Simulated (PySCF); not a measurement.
# CH5N (methylamine): the cost of one run

The runs use PySCF 2.14.0, with density-fitted response routines of our own; the level of theory stands in each step. All values are computed, except where a source is named. Atoms are numbered from 0 throughout.

## 1. Starting geometry

7 atoms, charge 0, multiplicity 1; geometry from: MMFF94s.

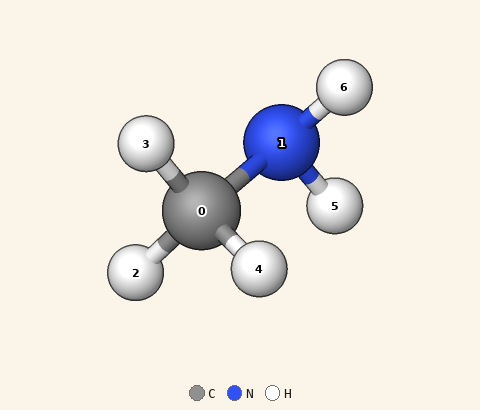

The starting geometry (carbon grey, nitrogen blue, hydrogen white), atoms numbered.

## 2. Optimising the geometry at PBE0-D3(BJ)/def2-SVP

Job settings and geometry (Å):

```
{"job": {"xc": "PBE0", "basis": "def2-SVP", "d3": "d3bj", "grid": 1, "kind": "geom"}, "charge": 0, "multiplicity": 1}
C     -0.564541     0.099850    -0.038622
N      0.850290    -0.090822    -0.303387
H     -1.156406    -0.617987    -0.613242
H     -0.870447     1.108829    -0.328739
H     -0.779265    -0.039773     1.024662
H      1.128804    -1.023414    -0.001047
H      1.391565     0.563318     0.260376
```

On the command line:

```console
$ OMP_NUM_THREADS=1 python probes_run.py task.json out
```

This one command runs all jobs of the session in turn.

Q: Estimate the wall time and peak memory of this first job on 1 thread of Arm Neoverse V2, shared host.

About 2.5 s, with a peak of 0.26 GiB.
